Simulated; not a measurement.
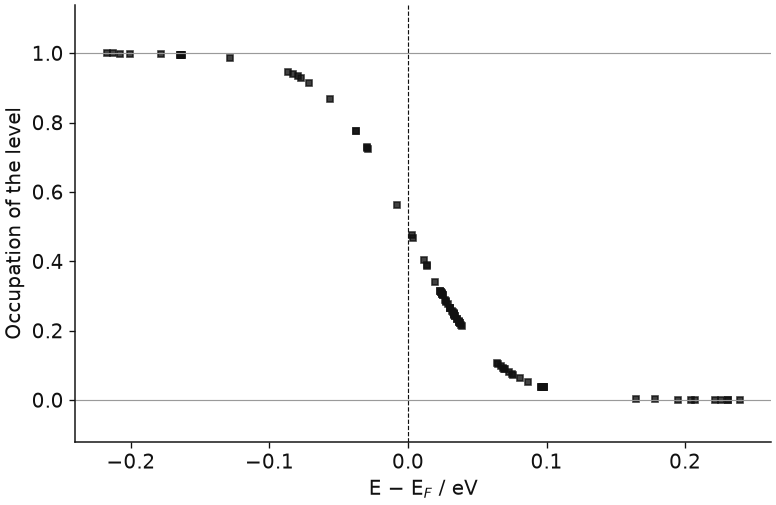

Occupations of the one-electron levels of the k mesh against their energy, from a run on K₂CO₃, space group Immm, 6 atoms in the cell, Li2TiO3-71 type type, with the program.

Q: Which smearing scheme was used (Fermi-Dirac, Gaussian, Methfessel-Paxton or cold), and about what width?

A: Fermi-Dirac smearing with a width of 0.03 eV. The occupations stay between 0 and 1 and have long exponential tails; the slope at the Fermi level is 1/(4 × width).

The r2SCAN+rVV10 single point behind this (6 atoms in its input) took 51 s of wall time on 2 threads of Arm Neoverse V2, with a peak memory of 0.99 GiB. The host was shared, and the program was a development build.
